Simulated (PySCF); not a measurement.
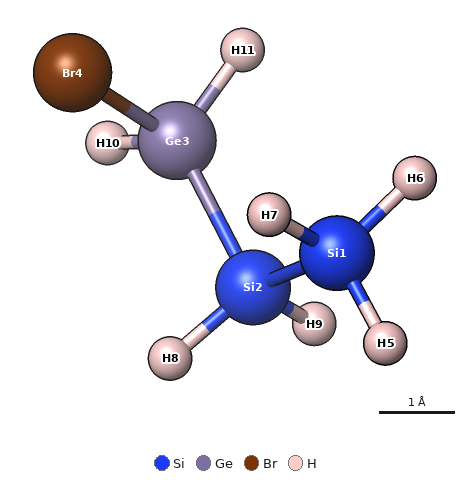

The input geometry (ball-and-stick view, seen at a tilt; atoms are numbered from 1 in the order of the input). Sticks mark near contacts. Bond lengths as drawn: Br–Ge 2.31 Å, Ge–H 1.53 Å, Ge–Si 2.38 Å, H–Si 1.46 to 1.47 Å and Si–Si 2.32 Å.

# Excited-state calculation of GeSi₂H₇Br

- system: GeSi₂H₇Br
- method: TDDFT OPBE/3-21G, vertical, gas phase, core orbitals frozen in the response (PySCF 2.14.0)

The geometry comes from this level: GFN2-xTB. It belongs to a series of runs on one base structure; here: OPBE/3-21G; 1 states.

## Input file
```
{"job": {"kind": "uv", "xc": "OPBE", "basis": "3-21G", "nstates": 1, "ntriplets": 5, "tda": false}, "charge": 0, "multiplicity": 1}
Si    -1.795061     0.257560     0.855346
Si    -0.363189    -0.732704    -0.685092
Ge     1.877439    -0.002398    -0.344514
Br     1.960657     2.301839    -0.449567
H     -3.164813    -0.220048     0.657999
H     -1.385632    -0.094539     2.219329
H     -1.781284     1.715109     0.737028
H     -0.632790    -0.406212    -2.091215
H     -0.264082    -2.195675    -0.632787
H      3.009762    -0.374303    -1.306459
H      2.544417    -0.245959     1.013967
```

The first line tells a small driver script what to run in PySCF; the rest is the geometry in Å.

Run as:
```bash
OMP_NUM_THREADS=1 python <driver script> task.json out
```

## Output
```
coarse grid: 44880 points
cycle   1  E = -5210.0629878758  dE = -4.806e+00  |g| = 2.681e-01  |ddm| = 2.827e+00
cycle   2  E = -5210.0452871467  dE =  1.770e-02  |g| = 3.285e-01  |ddm| = 1.397e+00
cycle   3  E = -5210.0896411834  dE = -4.435e-02  |g| = 4.145e-02  |ddm| = 9.184e-01
cycle   4  E = -5210.0904859329  dE = -8.447e-04  |g| = 1.085e-02  |ddm| = 1.223e-01
cycle   5  E = -5210.0905434069  dE = -5.747e-05  |g| = 2.196e-03  |ddm| = 2.681e-02
cycle   6  E = -5210.0905455242  dE = -2.117e-06  |g| = 4.237e-04  |ddm| = 4.568e-03
final grid: 87568 points
cycle   7  E = -5210.0904136903  dE = -7.017e-08  |g| = 2.874e-04  |ddm| = 2.171e-03
cycle   8  E = -5210.0904136884  dE =  1.863e-09  |g| = 3.009e-04  |ddm| = 1.362e-03
cycle   9  E = -5210.0904137275  dE = -3.910e-08  |g| = 3.967e-05  |ddm| = 7.276e-04
cycle  10  E = -5210.0904137283  dE = -7.831e-10  |g| = 7.510e-06  |ddm| = 1.099e-04
```

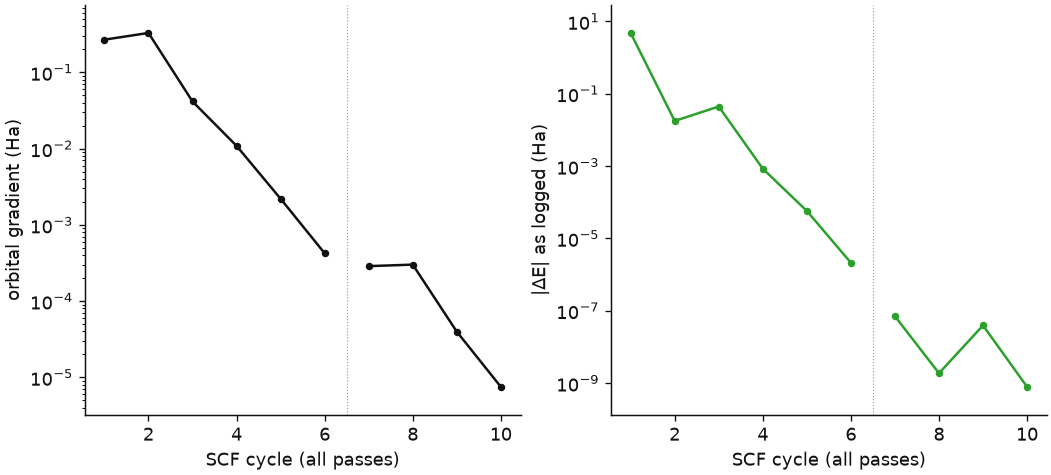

Convergence of the self-consistent field: orbital gradient and size of the energy change against the SCF cycle. The dotted line marks the change from a coarse to the final integration grid. The first 6 cycles use a coarse grid, the final grid takes over at cycle 7, and the field converges after 10 cycles in all.

```
converged SCF energy = -5210.0904137283

Static polarisability (au): isotropic 89.001, principal 68.634 92.090 106.278

Singlet excitations
state   eV       nm        f      main configurations
  1   5.4115    229.1   0.00217   H->L 0.92

Triplet excitations (Tamm-Dancoff, eV): 5.0851 5.1391 5.3621 5.4699 5.9380
```

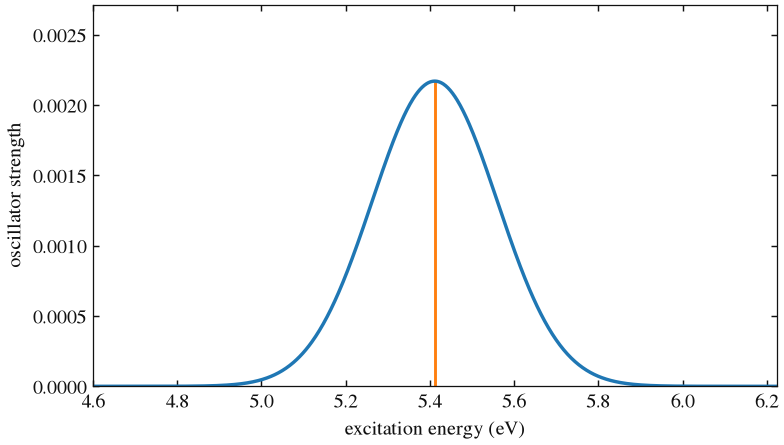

Computed excitations as sticks (degenerate states added up, dark ones marked on the axis), with a Gaussian envelope of 0.35 eV full width at half maximum, scaled to the tallest. Of the 1 states the lowest lies at 5.41 eV (f = 0.002); the strongest line is at 5.41 eV, or 229 nm (f = 0.002).

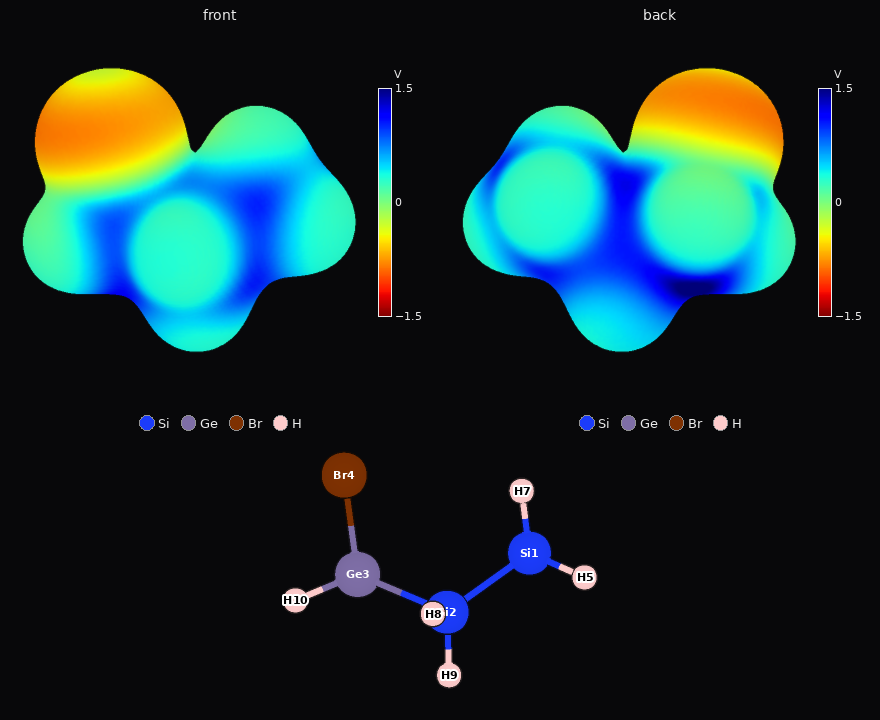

The molecular electrostatic potential painted on the density surface at 0.002 e/bohr³, seen at a tilt and from behind; the colour scale runs from red (negative) to blue (positive). The bare structure is drawn below in the same view. A positive charge is drawn to the negative regions and a negative charge to the positive ones. Its dipole moment is 2.74 D.

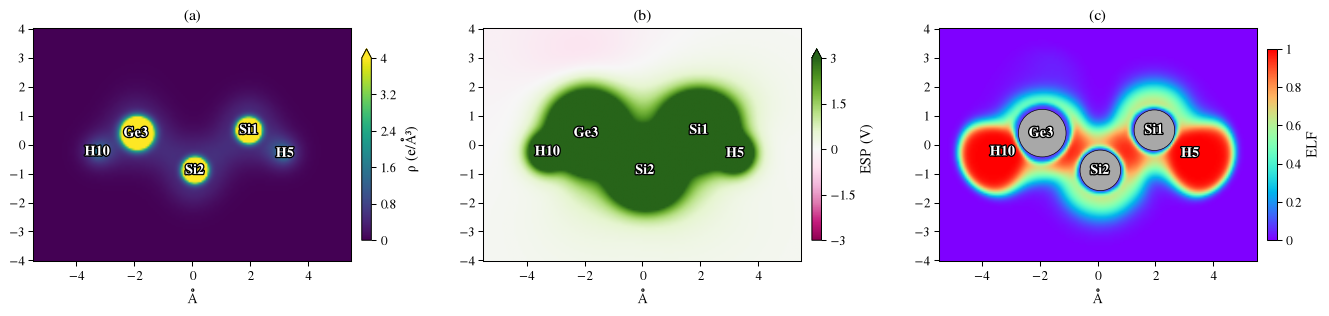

(a) electron density; (b) molecular electrostatic potential; (c) ELF on the plane of atoms Si1, Si2 and Ge3. Grey discs, where drawn, cover atomic cores. Atoms in the plane: Si, Ge and H. Si–Si (2.32 Å): ρ at the midpoint is about 0.53 e/Å³; the ELF peaks at about 0.95 between the atoms (localised, shared-pair bonding). Si–H (1.46 Å): ρ at the midpoint is about 0.68 e/Å³; the ELF climbs to about 1 towards the hydrogen, as it does in any bond to H.

## Summary

| quantity | value |
| --- | --- |
| outcome | converged |
| total energy | −5210.090414 hartree |
| HOMO | −6.43 eV |
| LUMO | −1.14 eV |
| dipole moment | 2.74 D |
| mean polarisability | 89.00 a.u. |
| lowest singlet excitation | 5.41 eV |
| hardware | 1 CPU thread, shared host |
| wall time | 20 s |
| peak memory | 0.38 GiB |

## Notes

Settings chosen away from the usual ones: OPBE/3-21G; 1 states. Spin–orbit coupling is left out, which matters for the heavy atoms.

Hardware: one thread of Intel Xeon Platinum 8259CL. The machine was shared with other jobs.
